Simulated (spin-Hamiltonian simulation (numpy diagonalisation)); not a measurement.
# Magnetic moment of V³⁺ against temperature and field

Computed from a spin Hamiltonian for V³⁺ in a powder, as isolated centres without exchange between them. Spin S = 1; g = 1.9207; D = 154000 MHz; E = 18300 MHz. χ is taken as moment over field at 0.5 T.

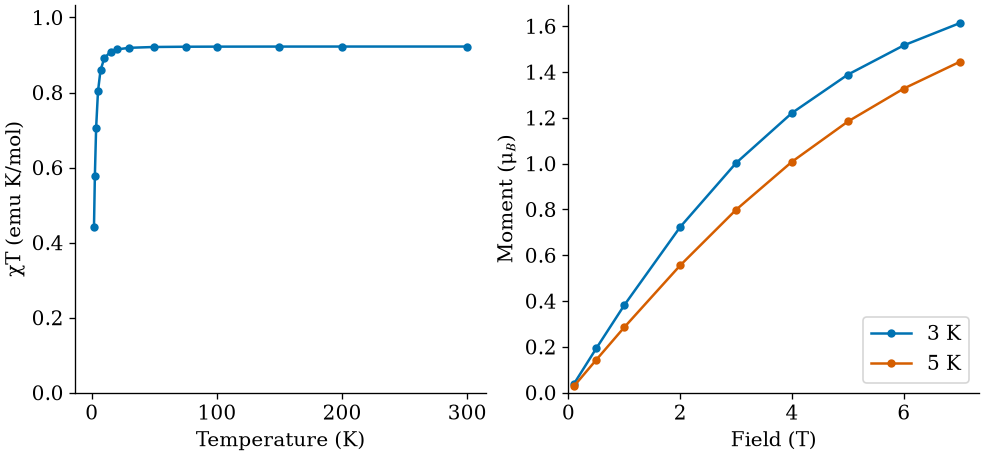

At 300 K χT is 0.923 emu K/mol, an effective moment of 2.72 μ_B. Free spins with S = 1 and these g values give the same: N_A μ_B² g² S(S + 1)/3k_B = 0.923. On cooling to 1.8 K it falls by 52 %. Saturation in the field of 0.5 T would account for 2.1 %; the rest comes from the zero-field splitting, which leaves mainly its lowest levels filled. At 3 K and 7 T the moment is 1.61 μ_B, short of g S = 1.92 μ_B, since the zero-field splitting holds part of the spins back.
